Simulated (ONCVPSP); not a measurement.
**An ONCV potential for O, from input to tests**

Aim: build the potential from the settings below, then test how well it stands in for the atom: other configurations, scattering, ghost states and the plane-wave cutoff that it needs.

Program: ONCVPSP 4.0.1.1 (patched build). Reference atom: LDA (Perdew-Wang 92), scalar-relativistic, spherical and spin-unpolarised. All values are calculated.

## 1. The atom and the settings

Typed settings, in words:

```
element                 : oxygen (O, Z = 8)
type                    : optimised norm-conserving Vanderbilt (ONCV)
frozen core             : [He]
valence charge          : 6
reference configuration : 2s2 2p3.5 (charge +0.5)
partial waves           : 2s: rc 0.60 bohr, ncon 4, nbas 8, qcut 9.3 1/bohr, 2 projectors, debl 2.1 Ha; 2p: rc 1.65 bohr, ncon 5, nbas 9, qcut 10.1 1/bohr, 2 projectors, debl 2.5 Ha; d scattering state at 0.33 Ha: rc 1.25 bohr, ncon 3, nbas 7, qcut 8.2 1/bohr, 2 projectors, debl 3.9 Ha
local potential         : polynomial inside 0.50 bohr (lpopt 5, dvloc0 0 Ha)
core correction         : Teter function, fcfact 5.75, rcfact 1.3
```

## 2. Generation

O.dat reads:

```
# ATOM AND REFERENCE CONFIGURATION
# atsym  z   nc   nv     iexc    psfile
  O 8.00    1    2  -001012      upf
#
#   n    l    f
    1    0    2.00
    2    0    2.00
    2    1    3.50
#
# PSEUDOPOTENTIAL AND OPTIMIZATION
# lmax
    2
#
#   l,   rc,      ep,       ncon, nbas, qcut
    0    0.60    0.00    4    8    9.30
    1    1.65    0.00    5    9   10.10
    2    1.25    0.33    3    7    8.20
#
# LOCAL POTENTIAL
# lloc, lpopt,  rc(5),   dvloc0
    4    5    0.50    0.00
#
# VANDERBILT-KLEINMAN-BYLANDER PROJECTORs
# l, nproj, debl
    0    2    2.10
    1    2    2.50
    2    2    3.90
#
# MODEL CORE CHARGE
# icmod, fcfact, rcfact
    3    5.75    1.30
#
# LOG DERIVATIVE ANALYSIS
# epsh1, epsh2, depsh
   -3.00    5.00    0.02
#
# OUTPUT GRID
# rlmax, drl
    6.00    0.01
#
# TEST CONFIGURATIONS
# ncnf
    4
# nvcnf
#   n    l    f
    2
    2    0    2.00
    2    1    4.00
#
    2
    2    0    2.00
    2    1    3.00
#
    2
    2    0    2.00
    2    1    2.00
#
    2
    2    0    2.00
    2    1    1.00
#
```

The run is started by

```console
oncvpsp.x < O.dat > O.out
```

What the program wrote to O.out (without the consistency checks and plot data):

```text
ONCVPSP  (Optimized Norm-Conservinng Vanderbilt PSeudopotential)
scalar-relativistic version 4.0.1.1, modified

#   n    l    f        energy (Ha)
    1    0    2.00    -1.9094627E+01
    2    0    2.00    -1.1450294E+00
    2    1    3.50    -6.0385657E-01

Reference configufation results
  iterations    19
  all-electron total energy (Ha)   -7.42923811D+01

Begin loop to  construct optimized pseudo wave functions
and semi-local pseudopoentials for all angular momenta

   Wellstate for l =  0  n =  3
     eigenvalue =   0.9550
     asymptotic potential =   1.4550
     half-point radius =  2.1374

Calculating optimized projector #   1

 for l=   0

    Fraction of norm inside rc  0.117541
    Optimizing pswf for qcut=   9.31 a_B^-1,  ecut=  43.31 Ha
    Residual kinetic energy error=  2.47D-03 Ha

    Energy error per electron        Cutoff
         Ha          eV             Ha
         0.01000     0.27211       27.73
         0.00100     0.02721      240.17
         0.00010     0.00272      475.01
         0.00001     0.00027      655.10

Calculating optimized projector #   2

 for l=   0

    Fraction of norm inside rc  0.037354
    Optimizing pswf for qcut=   9.31 a_B^-1,  ecut=  43.31 Ha
    Residual kinetic energy error=  3.27D-03 Ha

    Energy error per electron        Cutoff
         Ha          eV             Ha
         0.01000     0.27211       30.45
         0.00100     0.02721       85.49
         0.00010     0.00272      594.36
         0.00001     0.00027      696.56

   Wellstate for l =  1  n =  4
     eigenvalue =   1.8961
     asymptotic potential =   2.3961
     half-point radius =  3.3227

Calculating optimized projector #   1

 for l=   1

    Fraction of norm inside rc  0.806470
    Optimizing pswf for qcut=  10.11 a_B^-1,  ecut=  51.09 Ha
    Residual kinetic energy error=  5.13D-08 Ha

    Energy error per electron        Cutoff
         Ha          eV             Ha
         0.01000     0.27211       24.38
         0.00100     0.02721       31.77
         0.00010     0.00272       37.78
         0.00001     0.00027       42.63

Calculating optimized projector #   2

 for l=   1

    Fraction of norm inside rc  0.147471
    Optimizing pswf for qcut=  10.11 a_B^-1,  ecut=  51.09 Ha
    Residual kinetic energy error=  8.59D-07 Ha

    Energy error per electron        Cutoff
         Ha          eV             Ha
         0.01000     0.27211       25.36
         0.00100     0.02721       33.79
         0.00010     0.00272       40.78
         0.00001     0.00027       46.02

   Wellstate for l =  2  n =  3
     eigenvalue =   0.3300
     asymptotic potential =   0.8300
     half-point radius =  4.9581

   Wellstate for l =  2  n =  5
     eigenvalue =   4.2300
     asymptotic potential =   4.7300
     half-point radius =  2.9484

Calculating optimized projector #   1

 for l=   2

    Fraction of norm inside rc  0.013237
    Optimizing pswf for qcut=   8.20 a_B^-1,  ecut=  33.63 Ha
    Residual kinetic energy error=  7.87D-07 Ha

    Energy error per electron        Cutoff
         Ha          eV             Ha
         0.01000     0.27211        3.33
         0.00100     0.02721        9.78
         0.00010     0.00272       18.49
         0.00001     0.00027       26.16

Calculating optimized projector #   2

 for l=   2

    Fraction of norm inside rc  0.119031
    Optimizing pswf for qcut=   8.20 a_B^-1,  ecut=  33.63 Ha
    Residual kinetic energy error=  1.65D-04 Ha

    Energy error per electron        Cutoff
         Ha          eV             Ha
         0.01000     0.27211       18.79
         0.00100     0.02721       27.67
         0.00010     0.00272       35.45
         0.00001     0.00027       88.93

Construct Vanderbilt / Kleinmman-Bylander projectors

B matrix Hermiticity error, ll=   0
   1   2    9.9783E-05

  Orthonormal projector coefficients -8.6429E+01  1.1909E+01

B matrix Hermiticity error, ll=   1
   1   2   -9.5924E-05

  Orthonormal projector coefficients -5.0154E+00 -1.8182E+00

B matrix Hermiticity error, ll=   2
   1   2   -3.1436E-05

  Orthonormal projector coefficients -1.9374E+01 -2.0885E+00

Model core correction analysis
  based on d2Exc/dn_idn_j

d2excae - all-electron derivatives

   -5.466745D-02   -4.929691D-02
   -4.929827D-02   -4.885451D-02

d2excps - pseudofunction derivatives with no core correction

   -5.563665D-02   -5.315153D-02
   -5.315215D-02   -5.198703D-02

rms 2nd derivative error    3.180506E-03

rmatch, rhocmatch    0.3897    9.8665

Teter function model core charge with specified parameters

d2excps - pseudofunction derivatives with core correction

   -5.410610D-02   -5.146940D-02
   -5.147018D-02   -5.005927D-02

rms 2nd derivative error    1.673572E-03

Pseudoatom total energy  -15.456751

Diagnostic tests using Vanderbilt-Kleinman-Bylander pseudopotentials
  1 or more projectors used as specified by nproj input data

   l    rcore       rmatch      e in        delta e   norm test  slope test

   0   0.6031116   0.6214234  -1.1450294   0.0000130   1.0000681   1.0000487
   0   0.6031116   0.6214234   0.9549706   0.0001483   1.0003055   1.0003055

   1   1.6575111   1.7078368  -0.6038566  -0.0000019   1.0000333   1.0000416
   1   1.6575111   1.7078368   1.8961434   0.0000275   1.0000772   1.0000772

   2   1.2512710   1.2892623   0.3300000  -0.0000487   1.0000874   1.0000874
   2   1.2512710   1.2892623   4.2300000  -0.0000036   1.0005091   1.0005091

 Testing for bound ghosts
   n   l    E NL Schr. Eq   E Basis Diag.   E Cutoff

       0                      -14.802520    713.15  WARNING - GHOST(-)
   1   0       -1.145016       -0.764649    713.15

   2   1       -0.603858       -0.603190    143.80

   3   2       -0.014409        0.622829    162.66

 Testing for highly-localized positive-energy ghosts
       l    <radius>/rc     E Basis Diag.   E Cutoff

       2        0.736359        8.878412    162.66  WARNING - GHOST(+)

Test configuration 0

   n   l     f        eae           eps        diff
   1   0  2.0000  -19.09462715
   2   0  2.0000   -1.14502938   -1.14501642    1.30D-05
   2   1  3.5000   -0.60385657   -0.60385845   -1.88D-06

    Total energies and differences
      AE_ref= -7.42923811D+01  AE_tst= -7.42923811D+01  dif=  0.00D+00
      PS_ref= -1.54567513D+01  PS_tst= -1.54567513D+01  dif=  1.07D-14
      PSP excitation error= -1.07D-14

Test configuration 1

   n   l     f        eae           eps        diff
   1   0  2.0000  -18.77404474
   2   0  2.0000   -0.87292515   -0.87253547    3.90D-04
   2   1  4.0000   -0.33800406   -0.33845206   -4.48D-04

    Total energies and differences
      AE_ref= -7.42923811D+01  AE_tst= -7.45263262D+01  dif= -2.34D-01
      PS_ref= -1.54567513D+01  PS_tst= -1.56908547D+01  dif= -2.34D-01
      PSP excitation error=  1.58D-04

Test configuration 2

   n   l     f        eae           eps        diff
   1   0  2.0000  -19.46682094
   2   0  2.0000   -1.44792827   -1.44788912    3.92D-05
   2   1  3.0000   -0.90366975   -0.90219054    1.48D-03

    Total energies and differences
      AE_ref= -7.42923811D+01  AE_tst= -7.39168521D+01  dif=  3.76D-01
      PS_ref= -1.54567513D+01  PS_tst= -1.50815212D+01  dif=  3.75D-01
      PSP excitation error=  2.99D-04

Test configuration 3

   n   l     f        eae           eps        diff
   1   0  2.0000  -20.35414580
   2   0  2.0000   -2.13229951   -2.12961173    2.69D-03
   2   1  2.0000   -1.59331328   -1.58355243    9.76D-03

    Total energies and differences
      AE_ref= -7.42923811D+01  AE_tst= -7.26779270D+01  dif=  1.61D+00
      PS_ref= -1.54567513D+01  PS_tst= -1.38474473D+01  dif=  1.61D+00
      PSP excitation error=  5.15D-03

Test configuration 4

   n   l     f        eae           eps        diff
   1   0  2.0000  -21.42043782
   2   0  2.0000   -2.90719435   -2.89563576    1.16D-02
   2   1  1.0000   -2.39037665   -2.36107863    2.93D-02

    Total energies and differences
      AE_ref= -7.42923811D+01  AE_tst= -7.06945413D+01  dif=  3.60D+00
      PS_ref= -1.54567513D+01  PS_tst= -1.18823778D+01  dif=  3.57D+00
      PSP excitation error=  2.35D-02
```

Wall time 2.4 s (1 thread of Intel Xeon 6975P-C, shared host).

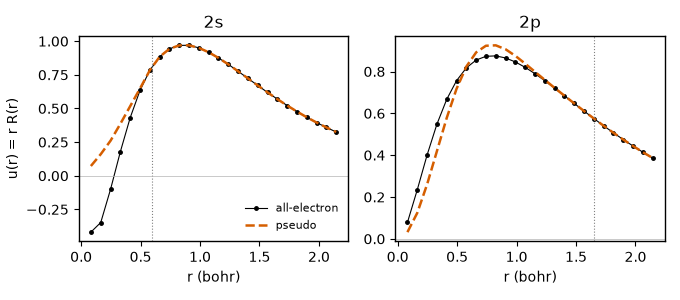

Bound waves of the atom and their pseudo partners (2s, 2p), with the matching radii dotted. The curves join 26 sampled radii.

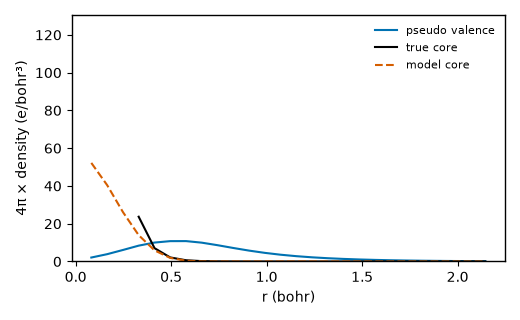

Valence density, true core and model core. The true core is left out near the nucleus, where the program caps it.

## 3. Transferability, from the output's test configurations

Energies count from the reference configuration 2s2 2p3.5; the error is all-electron less pseudo.

```csv
valence configuration,charge,ΔE all-electron (eV),error AE − PS (meV)
2s2 2p4,0,-6.366,+4.3
2s2 2p3,+1,10.219,+8.1
2s2 2p2,+2,43.932,+140
2s2 2p1,+3,97.903,+639
```

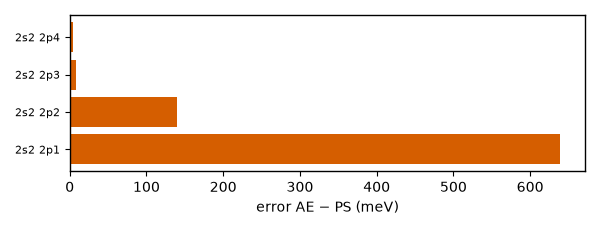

Error of the potential in each test configuration.

## 4. Scattering by logarithmic derivatives

Taken from the files of the generation run. The phase is arctan(r·R′/R) of the radial function R, unwrapped, with energies in Ha. A pole is an energy at which the radial function vanishes at the test radius. The pseudo phase is shifted by a multiple of π to meet the all-electron one at the reference energy. Levels narrower than the energy grid can be missing from the poles. The last column is the largest difference on the grid between −0.5 and +0.5 Ha.

```tsv
channel	radius (bohr)	reference (Ha)	poles AE	poles PS	window around the reference with phases within 0.05 rad (Ha)	largest difference near zero (rad)
s	0.61	-1.15	none	none	the whole range	0.000
p	1.68	-0.60	-0.10	-0.10	the whole range	0.000
d	1.27	0.33	none	none	the whole range	0.000
```

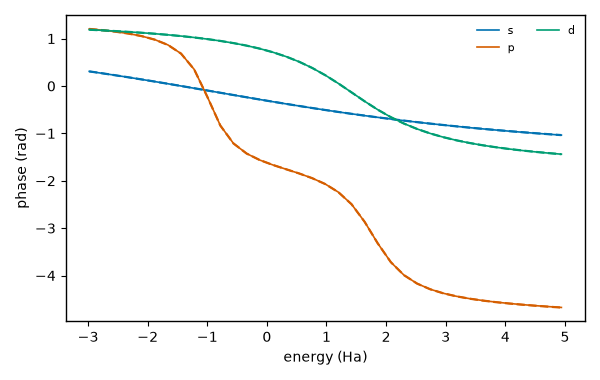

Phases by channel: all-electron solid, pseudo dashed.

## 5. Convergence and ghost test

From the same output: the cutoffs (Ha) at which the residual kinetic energy of the hardest occupied pseudo-wave falls to 1 and 0.1 mHa per electron are 240 Ha and 475 Ha.

The program's own ghost test: GHOST(-) flagged for s at -402.8 eV; GHOST(+) flagged for d at 241.6 eV.

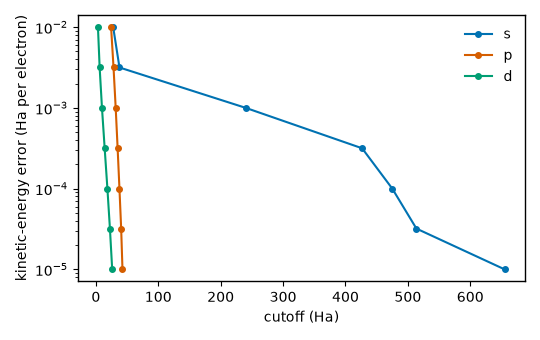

Convergence profile of the first projector's wave in each channel.

## 6. Results

| quantity | value |
| --- | --- |
| cutoffs for 1 and 0.1 mHa per electron, occupied waves | 240 Ha and 475 Ha |
| bound ghosts | s at -402.80 eV |
| GHOST(+) flags | d at 242 eV |
| largest test error (AE − PS) | +639 meV, for 2s2 2p1 |
| largest phase difference near zero energy, channels read | 0.000 rad |
| rms error of d²Exc/dn², without and with the model core | 3.18 and 1.67 mHa |

**Reading.** It has a bound ghost (s), a state that the atom doesn't have, and that rules the file out. The worst unpolarised test, 2s2 2p1, is off by 639 meV on 97.9 eV; by total energies transferability rates as poor. That test lies far up in energy; among those under 40 eV, nearer to bonding, the largest error is 8.1 meV. The potential is very hard: the looser tolerance needs 240 Ha. At the looser tolerance the 2s wave is the slowest; 2p needs 32 Ha. Near zero energy the phases of the channels with partial waves agree within 0.001 rad. The program also flags highly localised states, GHOST(+) (d).
